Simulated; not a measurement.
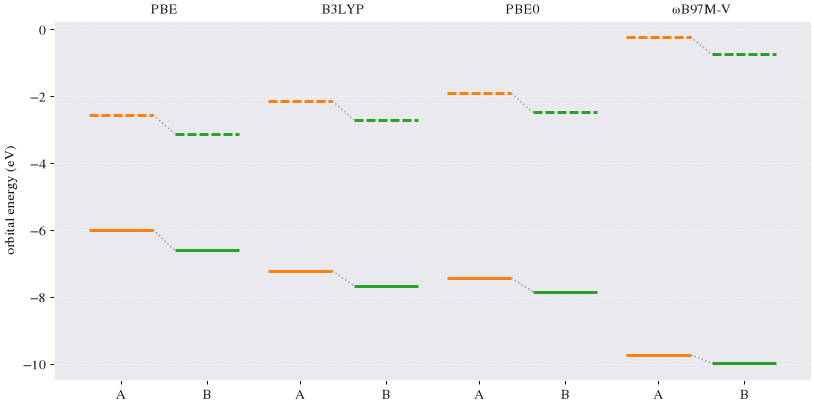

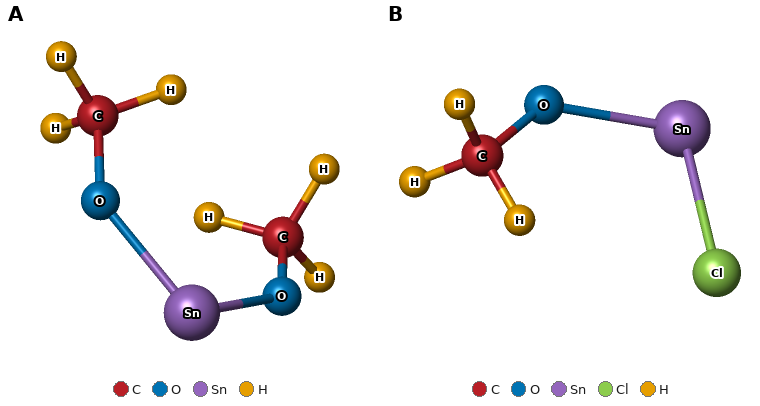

One change: A, C₂H₆O₂Sn (SMILES C[O][Sn][O]C), becomes B, CH₃ClOSn (SMILES C[O][Sn][Cl]). CH₃O (bound through O) on Sn is replaced by Cl. HOMO (solid) and LUMO (dashed) computed in def2-TZVPP at PBE0-D4/def2-TZVP geometries, both minima by their frequencies, gas phase.

> What does the change do to HOMO and LUMO?

PBE: the HOMO falls by 0.62 eV, the LUMO falls by 0.56 eV, and the separation goes from 3.44 to 3.49 eV. B3LYP: the HOMO falls by 0.45 eV, the LUMO falls by 0.56 eV, and the separation goes from 5.07 to 4.96 eV. PBE0: the HOMO falls by 0.41 eV, the LUMO falls by 0.57 eV, and the separation goes from 5.52 to 5.36 eV. ωB97M-V: the HOMO falls by 0.26 eV, the LUMO falls by 0.52 eV, and the separation goes from 9.50 to 9.24 eV.

> Do the functionals agree on the effect?

They agree on the direction for both levels; the HOMO shift lies between −0.62 and −0.26 eV and the LUMO shift between −0.57 and −0.52 eV, while the separations themselves differ by up to 6.1 eV between functionals.

Caveats: core potentials past krypton; spin-orbit coupling is left out, and with Sn it can shift these values; one conformer of each flexible molecule.
